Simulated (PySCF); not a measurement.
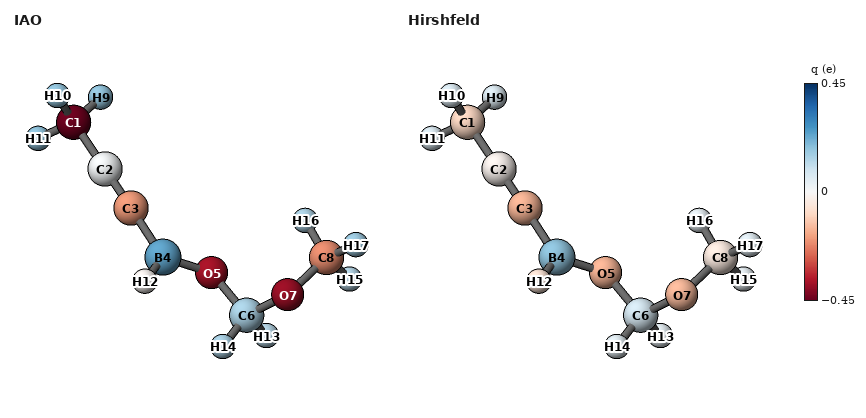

Atomic charges of one calculation by 2 schemes, on one colour scale. Computed geometry: GFN2-xTB optimisation. No frequency run is at hand to confirm it as a minimum. Method: PBE0/pcSseg-1 (PySCF 2.14.0).

### Which scheme gives the most polar picture (largest mean size of the charges)?

The IAO charges are the largest in size here.

### On which atom do the schemes disagree most?

On C1 (from −0.44 to −0.09 e).

List the charges (e), one line for each set of equivalent atoms.

```csv
atom,IAO,Hirshfeld
C1,−0.44,−0.09
C2,0.01,−0.02
C3,−0.19,−0.15
B4,0.23,0.18
O5,−0.37,−0.15
C6,0.14,0.08
O7,−0.38,−0.15
C8,−0.21,−0.04
H9,0.17,0.06
H10,0.18,0.06
H11,0.18,0.07
H12,−0.01,−0.06
H13,0.13,0.04
H14,0.14,0.05
H15,0.12,0.04
H16,0.14,0.04
H17,0.16,0.05
```

The geometry is semi-empirical. Around B such bond lengths and angles can be off by a tenth of an ångström or more and by several degrees, and values that hang on the shape move with them.

Timing: the PBE0/pcSseg-1 NMR shielding run behind this (17 atoms in its input) took 30 s of wall time on one thread (processor not recorded).
